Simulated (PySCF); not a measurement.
# NMR shielding calculation of C6H9BFN

C6H9BFN, SMILES [BH3-][NH2+]c1ccccc1F, computed with GIAO PBE0/def2-SVPD NMR shielding, non-relativistic, gas phase (PySCF 2.14.0).

The geometry comes from this level: GFN2-xTB. It belongs to a series of runs on one base structure; here: PBE0/def2-SVPD; grid level 4; guess atom. Figures and captions count atoms from 1; the log counts them from 0 in places.

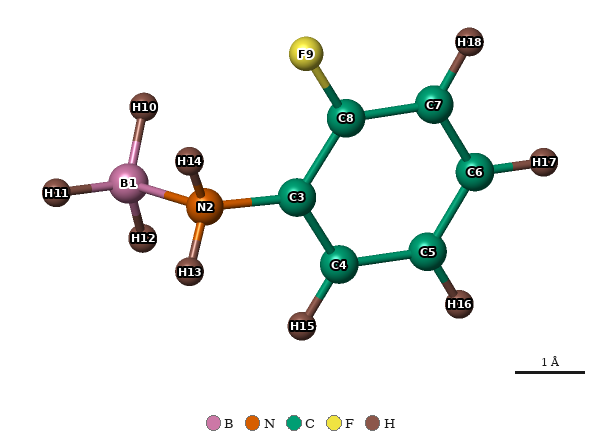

Fig. 1: The structure as given in the input (ball-and-stick view, seen at a tilt; atoms are numbered from 1 in the order of the input).

### The input
```
{"job": {"kind": "nmr", "xc": "PBE0", "basis": "def2-SVPD", "pop": true, "scf": {"guess": "atom"}, "grid": 4}, "charge": 0, "multiplicity": 1}
B     -2.473781     0.142846    -0.711147
N     -1.525711     0.215391     0.688715
C     -0.145709     0.029752     0.421506
C      0.385031    -1.231369     0.188156
C      1.721390    -1.381235    -0.137476
C      2.549079    -0.274976    -0.233715
C      2.042095     0.991168     0.002745
C      0.706574     1.124448     0.326432
F      0.204451     2.353070     0.590881
H     -2.062210     0.998417    -1.423405
H     -3.576436     0.341176    -0.310826
H     -2.315639    -0.951797    -1.146867
H     -1.909647    -0.507302     1.287682
H     -1.713447     1.139490     1.066792
H     -0.263936    -2.091048     0.249640
H      2.117798    -2.367621    -0.320649
H      3.589430    -0.395302    -0.491138
H      2.661909     1.871211    -0.058984
```

The first line tells a small driver script what to run in PySCF; the rest is the geometry in Å.

Machine: 1 CPU thread, shared host.

Command:
```bash
OMP_NUM_THREADS=1 python <driver script> task.json out
```

### Output
```
final grid: 397840 points
cycle   1  E = -412.4406676835  dE =  2.901e+00  |g| = 1.031e+00  |ddm| = 1.717e+01
cycle   2  E = -412.4084939402  dE =  3.217e-02  |g| = 1.092e+00  |ddm| = 7.144e+00
cycle   3  E = -412.7253304872  dE = -3.168e-01  |g| = 1.949e-01  |ddm| = 3.424e+00
cycle   4  E = -412.7343208110  dE = -8.990e-03  |g| = 7.587e-02  |ddm| = 7.274e-01
cycle   5  E = -412.7358251157  dE = -1.504e-03  |g| = 1.819e-02  |ddm| = 3.252e-01
cycle   6  E = -412.7359013902  dE = -7.627e-05  |g| = 7.594e-03  |ddm| = 6.783e-02
cycle   7  E = -412.7359130070  dE = -1.162e-05  |g| = 1.454e-03  |ddm| = 1.635e-02
cycle   8  E = -412.7359134701  dE = -4.631e-07  |g| = 4.467e-04  |ddm| = 4.272e-03
cycle   9  E = -412.7359135150  dE = -4.493e-08  |g| = 1.886e-04  |ddm| = 1.737e-03
cycle  10  E = -412.7359135251  dE = -1.007e-08  |g| = 4.472e-05  |ddm| = 6.349e-04
cycle  11  E = -412.7359135255  dE = -4.419e-10  |g| = 2.097e-05  |ddm| = 1.704e-04
converged SCF energy = -412.7359135255

GIAO shielding tensors (ppm)
atom      isotropic    diamagn.    paramagn.     s11        s22        s33       span
  0 B      124.181     213.640     -89.459    105.089    109.764    157.691     52.602
  1 N      216.220     280.164     -63.944    194.456    216.748    237.457     43.001
  2 C       66.934     283.524    -216.589     -1.616     44.522    157.896    159.512
  3 C       73.647     299.001    -225.354    -13.518     54.208    180.251    193.769
  4 C       73.062     325.226    -252.164    -25.934     55.521    189.600    215.534
  5 C       70.010     313.161    -243.151    -27.233     51.383    185.878    213.111
  6 C       80.531     308.715    -228.184      1.510     60.035    180.048    178.538
  7 C       41.073     276.622    -235.548    -24.614     48.083     99.751    124.365
  8 F      329.958     420.888     -90.929    257.026    310.028    422.820    165.794
  9 H       29.599      35.091      -5.492     26.385     27.750     34.661      8.276
 10 H       29.391      29.123       0.268     26.425     27.196     34.551      8.125
 11 H       29.537      35.193      -5.656     26.235     28.139     34.238      8.003
 12 H       27.224      34.754      -7.530     21.538     23.797     36.337     14.800
 13 H       26.336      35.554      -9.218     19.465     25.469     34.074     14.609
 14 H       24.356      30.548      -6.193     20.908     23.208     28.951      8.044
 15 H       24.448      16.657       7.791     21.080     24.753     27.512      6.432
 16 H       24.422      19.920       4.502     21.112     24.858     27.295      6.183
 17 H       24.432      25.835      -1.403     21.103     24.412     27.782      6.679
```

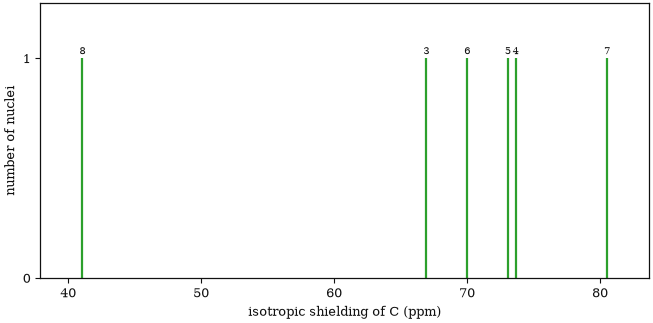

Fig. 2: Isotropic shieldings of the carbon nuclei in this fixed geometry, labelled by atom number; shielding grows to the right, so chemical shift grows to the left. The least shielded is C8 (41.1 ppm), the most shielded C7 (80.5 ppm).

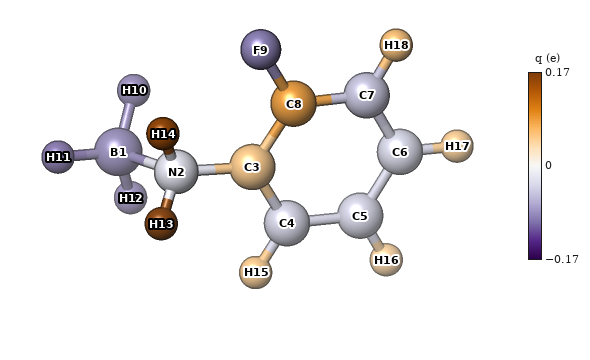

Fig. 3: Hirshfeld charges, as the colour of each atom (ball-and-stick view, seen at a tilt; atoms are numbered from 1 in the order of the input). By element: B −0.10, N −0.03, C −0.05 to +0.09, F −0.09 and H −0.11 to +0.17 e.

### Summary

```json
{"quantity": "outcome", "value": "converged"}
{"quantity": "total energy", "value": "−412.735914 hartree"}
{"quantity": "HOMO", "value": "−7.54 eV"}
{"quantity": "LUMO", "value": "−0.98 eV"}
{"quantity": "dipole moment", "value": "4.98 D"}
{"quantity": "isotropic shielding, B", "value": "124.2 ppm"}
{"quantity": "isotropic shielding, N", "value": "216.2 ppm"}
{"quantity": "isotropic shielding, C", "value": "41.1 to 80.5 ppm"}
{"quantity": "isotropic shielding, F", "value": "330.0 ppm"}
{"quantity": "isotropic shielding, H", "value": "24.4 to 29.6 ppm"}
{"quantity": "wall time", "value": "2 min"}
{"quantity": "peak memory", "value": "0.99 GiB"}
```

### Remarks

Settings chosen away from the usual ones: PBE0/def2-SVPD; grid level 4; guess atom.

Hardware: one thread of Arm Neoverse V1. The machine was shared with other jobs.
